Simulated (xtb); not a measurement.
# GFN2-xTB run of CH7BO2Si (SMILES CBO[SiH2]O)

Aim: an optimisation with harmonic vibrations of CH7BO2Si. 

Program for the calculation: xtb 6.7.1 later snapshot.

4 further runs of the same task are left out: 4 set aside as unsound or not needed.

## Step 1: Starting point

CH7BO2Si: 12 atoms, total charge 0, spin state singlet. As SMILES, `CBO[SiH2]O`. All atoms were displaced at random from a relaxed shape. The run starts from this shape.

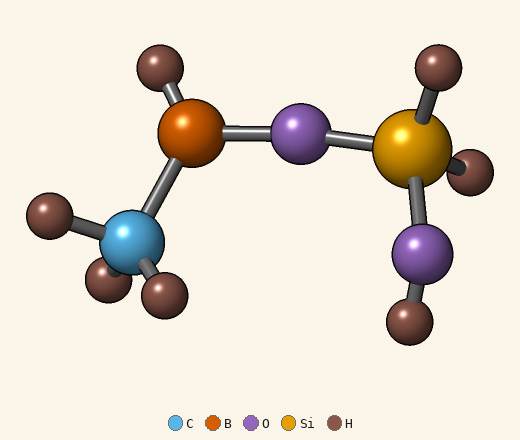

The structure, seen from a chosen angle (carbon blue, boron orange, oxygen purple, silicon amber, hydrogen brown).

## Step 2: An optimisation with harmonic vibrations at GFN2-xTB

File coord:

```
$coord
     -3.015662744200      0.547774911745      1.786868331662  c
     -0.319495995890     -0.773049163062      2.616533689418  b
      1.423455100636     -0.786541807592      0.545677315747  o
      2.908307403060     -0.728565010088     -1.947513949517  si
      1.213506528190      0.250369814252     -4.360013909259  o
     -4.549477850514     -0.653467293896      2.742748497282  h
     -3.500377495167      0.934167212448     -0.070562373494  h
     -3.110243536738      2.241252978329      3.056613109321  h
      0.111645019443     -1.671009222962      4.233175491774  h
      4.755174539180      1.378252851735     -1.265360613049  h
      3.637004693977     -3.106218420092     -2.663417794570  h
      0.391400074932      1.712923348406     -4.552312439701  h
$end
```

Command:

```bash
$ xtb coord --gfn 2 --ohess vtight > run.log
```

Standard output:

```text
* xtb version 6.7.1
   ID    Z sym.   atoms
    1    6 c      1
    2    5 b      2
    3    8 o      3, 5
    4   14 si     4
    5    1 h      6-12

           -------------------------------------------------
          |                Calculation Setup                |
           -------------------------------------------------

          program call               : xtb coord --gfn 2 --ohess vtight
          coordinate file            : coord
          omp threads                :                     1

           -------------------------------------------------
          |                 G F N 2 - x T B                 |
           -------------------------------------------------

      * Hamiltonian:
        H0-scaling (s, p, d)           1.850000    2.230000    2.230000
        zeta-weighting                 0.500000
      * Dispersion:
        s8                             2.700000
        a1                             0.520000
        a2                             5.000000
        s9                             5.000000
      * Repulsion:
        kExp                           1.500000    1.000000
        rExp                           1.000000
      * Coulomb:
        alpha                          2.000000
        third order                    shell-resolved
        anisotropic                    true
        a3                             3.000000
        a5                             4.000000
        cn-shift                       1.200000
        cn-exp                         4.000000
        max-rad                        5.000000

          ...................................................
          :                      SETUP                      :
          :.................................................:
          :  # basis functions                  33          :
          :  # atomic orbitals                  32          :
          :  # shells                           18          :
          :  # electrons                        30          :
          :  max. iterations                   250          :
          :  Hamiltonian                  GFN2-xTB          :
          :  restarted?                      false          :
          :  GBSA solvation                  false          :
          :  PC potential                    false          :
          :  electronic temp.          300.0000000     K    :
          :  accuracy                    1.0000000          :
          :  -> integral cutoff          0.2500000E+02      :
          :  -> integral neglect         0.1000000E-07      :
          :  -> SCF convergence          0.1000000E-05 Eh   :
          :  -> wf. convergence          0.1000000E-03 e    :
          :  Broyden damping             0.4000000          :
          :  net charge                          0          :
          :  unpaired electrons                  0          :
          ...................................................

 iter      E             dE          RMSdq      gap      omega  full diag
   1    -16.9105589 -0.169106E+02  0.843E+00    6.23       0.0  T
   2    -17.0796089 -0.169050E+00  0.569E+00    3.50       1.0  T
   3    -17.0826470 -0.303809E-02  0.279E+00    5.07       1.0  T
[... 9 lines of this table left out ...]
  13    -17.1084108 -0.401063E-08  0.178E-04    4.51     161.7  T

   *** convergence criteria satisfied after 13 iterations ***

         #    Occupation            Energy/Eh            Energy/eV
      -------------------------------------------------------------
         1        2.0000           -0.7677394             -20.8913
       ...           ...                  ...                  ...
         9        2.0000           -0.4795442             -13.0491
        10        2.0000           -0.4592043             -12.4956
        11        2.0000           -0.4567536             -12.4289
[... 8 lines of this table left out ...]
        20                          0.0578722               1.5748
       ...                                ...                  ...
        32                          1.0952921              29.8044
      -------------------------------------------------------------
                  HL-Gap            0.1655749 Eh            4.5055 eV
             Fermi-level           -0.3154605 Eh           -8.5841 eV

 SCC (total)                   0 d,  0 h,  0 min,  0.005 sec
 SCC setup                      ...        0 min,  0.000 sec (  1.138%)
 Dispersion                     ...        0 min,  0.000 sec (  0.833%)
 classical contributions        ...        0 min,  0.000 sec (  0.158%)
 integral evaluation            ...        0 min,  0.001 sec ( 12.544%)
 iterations                     ...        0 min,  0.003 sec ( 59.532%)
 molecular gradient             ...        0 min,  0.001 sec ( 24.605%)
 printout                       ...        0 min,  0.000 sec (  1.006%)

[... 3 lines left out ...]
         :: total energy             -16.904111636438 Eh    ::
[... 33 lines left out ...]
          :   grad. convergence          0.2000000E-03 Eh/α :
[... 43 lines left out ...]
 * total energy  :   -16.9474493 Eh     change       -0.4333768E-01 Eh
[... 33 lines left out ...]
 * total energy  :   -16.9548456 Eh     change       -0.4091266E-03 Eh
[... 37 lines left out ...]
 * total energy  :   -16.9550253 Eh     change       -0.6968529E-04 Eh
[... 35 lines left out ...]
 * total energy  :   -16.9550737 Eh     change       -0.1744936E-04 Eh
[... 35 lines left out ...]
 * total energy  :   -16.9550829 Eh     change       -0.4312828E-05 Eh
[... 35 lines left out ...]
 * total energy  :   -16.9550934 Eh     change       -0.6317164E-05 Eh
[... 35 lines left out ...]
 * total energy  :   -16.9551089 Eh     change       -0.7556825E-05 Eh
[... 35 lines left out ...]
 * total energy  :   -16.9551242 Eh     change       -0.8078676E-05 Eh
[... 36 lines left out ...]
 * total energy  :   -16.9551369 Eh     change       -0.6099675E-05 Eh
[... 36 lines left out ...]
 * total energy  :   -16.9551446 Eh     change       -0.2068917E-04 Eh
[... 45 lines left out ...]
 * total energy  :   -16.9551538 Eh     change       -0.3421541E-05 Eh
[... 37 lines left out ...]
 * total energy  :   -16.9551693 Eh     change       -0.3826672E-05 Eh
[... 35 lines left out ...]
 * total energy  :   -16.9551868 Eh     change       -0.8999185E-05 Eh
[... 35 lines left out ...]
 * total energy  :   -16.9552344 Eh     change       -0.3006088E-04 Eh
[... 35 lines left out ...]
 * total energy  :   -16.9553245 Eh     change       -0.6561748E-04 Eh
[... 33 lines left out ...]
 * total energy  :   -16.9551031 Eh     change        0.3354107E-03 Eh
[... 35 lines left out ...]
 * total energy  :   -16.9557603 Eh     change       -0.9720001E-04 Eh
[... 35 lines left out ...]
 * total energy  :   -16.9560085 Eh     change       -0.1558847E-03 Eh
[... 35 lines left out ...]
 * total energy  :   -16.9562367 Eh     change       -0.1464795E-03 Eh
[... 37 lines left out ...]
 * total energy  :   -16.9563416 Eh     change       -0.4543311E-04 Eh
[... 37 lines left out ...]
 * total energy  :   -16.9563757 Eh     change       -0.1220428E-04 Eh
[... 47 lines left out ...]
 * total energy  :   -16.9564086 Eh     change       -0.1386602E-04 Eh
[... 35 lines left out ...]
 * total energy  :   -16.9564290 Eh     change       -0.1422756E-04 Eh
[... 35 lines left out ...]
 * total energy  :   -16.9564491 Eh     change       -0.9648640E-05 Eh
[... 35 lines left out ...]
 * total energy  :   -16.9564679 Eh     change       -0.8724869E-05 Eh
[... 35 lines left out ...]
 * total energy  :   -16.9564758 Eh     change       -0.2584894E-05 Eh
[... 34 lines left out ...]
 * total energy  :   -16.9564777 Eh     change       -0.6891839E-06 Eh
[... 33 lines left out ...]
 * total energy  :   -16.9564787 Eh     change       -0.4788889E-06 Eh
[... 33 lines left out ...]
 * total energy  :   -16.9564794 Eh     change       -0.2568123E-06 Eh
[... 31 lines left out ...]
 * total energy  :   -16.9564796 Eh     change       -0.9180631E-07 Eh
[... 7 lines left out ...]
 total energy gain   :        -0.0523680 Eh      -32.8614 kcal/mol
[... 54 lines left out ...]
          |                Final Singlepoint                |
[... 19 lines left out ...]
          :  -> wf. convergence          0.1000000E-03 e    :
[... 39 lines left out ...]
         :: total energy             -16.956479624968 Eh    ::
[... 86 lines left out ...]
molecular dipole:
[... 33 lines left out ...]
 * 7 distinct bonds (by element types)

   Z      Z             #   av. dist./Å        max./Å        min./Å
   1 H    5 B           1     1.1837985     1.1837985     1.1837985
   1 H    6 C           3     1.0878291     1.0884467     1.0868593
   5 B    6 C           1     1.5878505     1.5878505     1.5878505
   1 H    8 O           1     0.9540997     0.9540997     0.9540997
   5 B    8 O           1     1.3182736     1.3182736     1.3182736
   1 H   14 Si          2     1.4580365     1.4614274     1.4546456
   8 O   14 Si          2     1.6179009     1.6193611     1.6164407

           -------------------------------------------------
          |               Frequency Printout                |
           -------------------------------------------------
 projected vibrational frequencies (cm⁻¹)
eigval :       -0.00    -0.00    -0.00     0.00     0.00     0.00
eigval :       62.86    71.98    85.70   117.61   210.66   305.68
eigval :      352.52   558.07   613.48   630.54   674.93   756.50
eigval :      787.40   799.64   877.54   885.44   922.26   987.02
eigval :     1126.45  1378.87  1403.01  1489.89  1496.97  2258.37
eigval :     2323.84  2503.62  3016.41  3029.43  3042.33  3659.06
 reduced masses (amu)
    1:      4.94    2:      4.14    3:      7.03    4:      4.30    5:      4.69    6:      4.37
    7:      1.38    8:      2.68    9:      2.23   10:      2.82   11:      1.50   12:      2.69
   13:      3.13   14:      1.27   15:      1.06   16:      1.15   17:      2.68   18:      1.16
   19:      1.06   20:      1.20   21:      2.24   22:      1.69   23:      5.59   24:      2.37
   25:      1.43   26:      1.22   27:      7.39   28:      1.06   29:      1.10   30:      1.04
   31:      1.03   32:      1.08   33:      1.09   34:      1.06   35:      1.07   36:      1.07
 IR intensities (km·mol⁻¹)
    1:      0.27    2:      0.10    3:      0.20    4:      0.42    5:      0.63    6:      0.61
    7:      0.59    8:      0.06    9:      0.56   10:      2.01   11:     61.58   12:     96.34
   13:     15.41   14:    122.80   15:      9.09   16:     17.06   17:     42.39   18:     37.78
Molecule has no symmetry elements
It seems to be the C1 point group
   19:    182.55   20:    498.34   21:     45.87   22:    149.01   23:    250.30   24:     50.91
   25:     30.00   26:     33.85   27:    742.53   28:      0.98   29:     12.72   30:    333.72
   31:    191.32   32:    226.28   33:     32.29   34:     22.92   35:     35.40   36:     13.65
 Raman intensities (Ä⁴*amu⁻¹)
    1:      0.00    2:      0.00    3:      0.00    4:      0.00    5:      0.00    6:      0.00
    7:      0.00    8:      0.00    9:      0.00   10:      0.00   11:      0.00   12:      0.00
   13:      0.00   14:      0.00   15:      0.00   16:      0.00   17:      0.00   18:      0.00
   19:      0.00   20:      0.00   21:      0.00   22:      0.00   23:      0.00   24:      0.00
   25:      0.00   26:      0.00   27:      0.00   28:      0.00   29:      0.00   30:      0.00
   31:      0.00   32:      0.00   33:      0.00   34:      0.00   35:      0.00   36:      0.00
 output can be read by thermo (or use thermo option).
 writing <g98.out> molden fake output.
 recommended (thermochemical) frequency scaling factor: 1.0
           -------------------------------------------------
          |             Thermodynamic Functions             |
           -------------------------------------------------

c1  symmetry found (for desy threshold:  0.10E+00) used in thermo

          ...................................................
          :                      SETUP                      :
          :.................................................:
          :  # frequencies                          30      :
          :  # imaginary freq.                       0      :
          :  linear?                             false      :
          :  only rotor calc.                    false      :
          :  symmetry                               c1      :
          :  rotational number                       1      :
          :  scaling factor                  1.0000000      :
          :  rotor cutoff                   50.0000000 cm⁻¹ :
          :  imag. cutoff                  -20.0000000 cm⁻¹ :
          :.................................................:

    mode    ω/cm⁻¹     T·S(HO)/kcal·mol⁻¹    T·S(FR)/kcal·mol⁻¹   T·S(vib)
   ------------------------------------------------------------------------
       1     62.86    -1.30155 ( 71.41%)    -0.98838 ( 28.59%)    -1.21201
       2     71.98    -1.22198 ( 81.11%)    -0.94830 ( 18.89%)    -1.17029
       3     85.70    -1.11980 ( 89.62%)    -0.89664 ( 10.38%)    -1.09663
       4    117.61    -0.93596 ( 96.84%)    -0.80295 (  3.16%)    -0.93175
       5    210.66    -0.60760 ( 99.68%)    -0.63037 (  0.32%)    -0.60767
   ------------------------------------------------------------------------

   temp. (K)  partition function   enthalpy   heat capacity  entropy
                                   cal/mol     cal/K/mol   cal/K/mol   J/K/mol
 298.15  VIB   310.                 3443.131     20.867     22.381
         ROT  0.148E+06              888.727      2.981     26.637
         INT  0.458E+08             4331.858     23.847     49.018
         TR   0.261E+26             1481.212      4.968     39.403
         TOT                        5813.0707    28.8154    88.4208   369.9526

       T/K    H(0)-H(T)+PV         H(T)/Eh          T*S/Eh         G(T)/Eh
   ------------------------------------------------------------------------
    298.15    0.926372E-02    0.922530E-01    0.420116E-01    0.502414E-01
   ------------------------------------------------------------------------

         :::::::::::::::::::::::::::::::::::::::::::::::::::::
         ::                  THERMODYNAMIC                  ::
         :::::::::::::::::::::::::::::::::::::::::::::::::::::
         :: total free energy         -16.906238220720 Eh   ::
         ::.................................................::
         :: total energy              -16.956479624969 Eh   ::
         :: zero point energy           0.082989258773 Eh   ::
         :: G(RRHO) w/o ZPVE           -0.032747854525 Eh   ::
         :: G(RRHO) contrib.            0.050241404248 Eh   ::
         :::::::::::::::::::::::::::::::::::::::::::::::::::::

optimized geometry written to: xtbopt.coord

           -------------------------------------------------
          | TOTAL ENERGY              -16.956479624969 Eh   |
          | TOTAL ENTHALPY            -16.864226648366 Eh   |
          | TOTAL FREE ENERGY         -16.906238220720 Eh   |
          | GRADIENT NORM               0.000051819912 Eh/α |
          | HOMO-LUMO GAP               5.037479911006 eV   |
           -------------------------------------------------

------------------------------------------------------------------------
------------------------------------------------------------------------
 total:
 * wall-time:     0 d,  0 h,  0 min,  0.406 sec
 *  cpu-time:     0 d,  0 h,  0 min,  0.406 sec
 * ratio c/w:     1.000 speedup
 SCF:
 * wall-time:     0 d,  0 h,  0 min,  0.005 sec
 *  cpu-time:     0 d,  0 h,  0 min,  0.005 sec
 * ratio c/w:     1.000 speedup
 ANC optimizer:
 * wall-time:     0 d,  0 h,  0 min,  0.188 sec
 *  cpu-time:     0 d,  0 h,  0 min,  0.188 sec
 * ratio c/w:     1.000 speedup
 analytical hessian:
 * wall-time:     0 d,  0 h,  0 min,  0.207 sec
 *  cpu-time:     0 d,  0 h,  0 min,  0.207 sec
 * ratio c/w:     1.000 speedup
```

Standard error:

```text
normal termination of xtb
```

It took 0.42 s on 1 thread of Arm Neoverse V2, shared host.

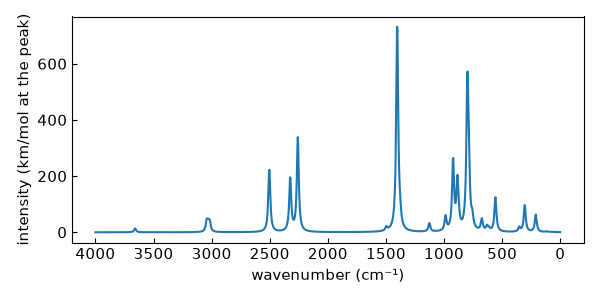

Harmonic infrared spectrum, unscaled, lines broadened by 10 cm⁻¹.

## Step 3: Results

Level: GFN2-xTB.

```
                      quantity          value
       total energy at the end   -16.95648 Eh
                 dipole moment         1.44 D
                   HOMO energy      -10.63 eV
                   LUMO energy       -5.59 eV
                 HOMO–LUMO gap        5.04 eV
             dispersion energy  -15.34 kJ/mol
mean polarisability (D4 model)     66.1 bohr³
    lowest harmonic wavenumber        63 cm⁻¹
   highest harmonic wavenumber      3659 cm⁻¹
             zero-point energy   217.9 kJ/mol
```

**Reading.** At the final geometry: Bond lengths: C1–B2 1.588 Å, B2–O3 1.318 Å, O3–Si4 1.616 Å, Si4–O5 1.619 Å, C1–H6 1.088 Å, C1–H7 1.087 Å, C1–H8 1.088 Å, B2–H9 1.184 Å, Si4–H10 1.461 Å, Si4–H11 1.455 Å, O5–H12 0.954 Å. Some angles: C1–B2–O3 120.3°, B2–O3–Si4 155.6°, O3–Si4–O5 109.1°, C1–B2–H9 120.1°, O3–B2–H9 119.6°, B2–C1–H6 110.6°, B2–C1–H7 113.2°, B2–C1–H8 110.6°, O3–Si4–H10 103.0°, O3–Si4–H11 114.2°. All 30 modes are real, so the shape is a minimum at this level. Mulliken charges run from -0.47 on O5 to +0.55 on Si4.
